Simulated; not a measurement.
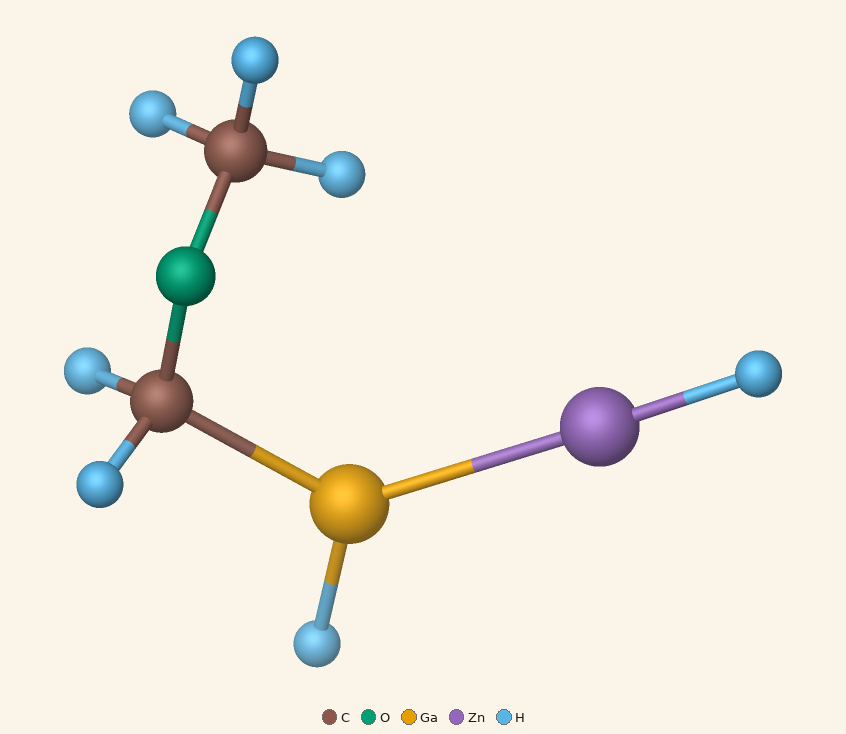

Starting geometry of the run.

Input file:

```yaml
crystal:
  periodic: [false, false, false]
  atoms:
    - {symbol: C, position_ang: [-0.631168, 0.085334, 1.584692]}
    - {symbol: O, position_ang: [0.716614, 0.047285, 1.235576]}
    - {symbol: C, position_ang: [0.973488, -0.899598, 0.217593]}
    - {symbol: Ga, position_ang: [0.384187, -0.347695, -1.622090]}
    - {symbol: Zn, position_ang: [-0.569717, 1.869222, -2.068124]}
    - {symbol: H, position_ang: [-0.762178, 0.852311, 2.348744]}
    - {symbol: H, position_ang: [-0.975685, -0.881031, 1.981909]}
    - {symbol: H, position_ang: [-1.267245, 0.336823, 0.717792]}
    - {symbol: H, position_ang: [0.572523, -1.887879, 0.493807]}
    - {symbol: H, position_ang: [2.062704, -1.018402, 0.167850]}
    - {symbol: H, position_ang: [0.694312, -1.439417, -2.732764]}
    - {symbol: H, position_ang: [-1.197845, 3.283059, -2.324974]}
basis:
  gaussian: {orbitals: "6-31G*"}
hamiltonian: {xc: {name: BLYP}}
md: {timestep: 0.5 fs, n_steps: 50, ensemble: nvt_nose_hoover, temperature: 700, initial_velocities: maxwell_boltzmann, seed: 407}
```

Command:

```sh
dft run in.yaml --threads 2 --pin off --events-out ev --progress --plain --max-ram 32768MiB --backend cpu
```

Output (its end):

```
mean field -105016.78982999 eV, -3859.2958433153 hartree, gradient 1.2e-5 eV, S^2 0.000000; 1 other end points of the search recorded, 0 dependent functions left out
the calculation of the forces begins
reference -105016.79024154 eV, -3859.2958584394 hartree; 44, 44 occupied and 86, 86 virtual orbitals, 1559 factors
md step    50: t =    25.00 fs  T =   393.5 K  F+E_penalty+E_count = -105016.78982999 eV  E_kin = 0.508589 eV  conserved = -105016.29209181 eV  (32 SCF iters)
Total energy: -105016.79024154 eV, -3859.2958584394 hartree
Atom 0 at    -0.746944     0.108745     1.639173 Å, force     1.625436     0.306813    -0.802746 eV/Å
Atom 1 at     0.684299     0.175978     1.258483 Å, force    -0.460859    -0.566110    -0.117594 eV/Å
Atom 2 at     1.050119    -0.742058     0.143605 Å, force    -0.863141    -0.311922     1.270179 eV/Å
Atom 3 at     0.366655    -0.365743    -1.694137 Å, force    -0.444554    -0.451881    -0.619248 eV/Å
Atom 4 at    -0.547625     1.822192    -2.007016 Å, force     0.594260    -0.158755     0.287251 eV/Å
Atom 5 at    -0.951400     0.851111     2.400426 Å, force     0.404183     0.296882     0.661373 eV/Å
Atom 6 at    -1.095149    -0.863437     1.955859 Å, force     0.127329    -0.925647     0.409234 eV/Å
Atom 7 at    -1.375227     0.400905     0.817480 Å, force    -0.574237     0.246482    -1.187661 eV/Å
Atom 8 at     0.788020    -1.805933     0.427304 Å, force    -0.005948     0.513460    -0.154907 eV/Å
Atom 9 at     2.148077    -0.782508    -0.010721 Å, force     0.030866     0.452111     0.521525 eV/Å
Atom 10 at     0.754491    -1.778359    -2.469156 Å, force    -0.113671     0.523736    -0.062924 eV/Å
Atom 11 at    -0.383137     3.323752    -1.580072 Å, force    -0.319664     0.074831    -0.204483 eV/Å
Dipole moment:    -0.357636    -0.089139    -0.115124 e Å
```

Self-consistency was reached.

Time and hardware: the run behind this (12 atoms in its input) needed 2.1 min of wall time on 2 threads of AMD EPYC 7R13. The host was shared with other jobs. The program was a development build.
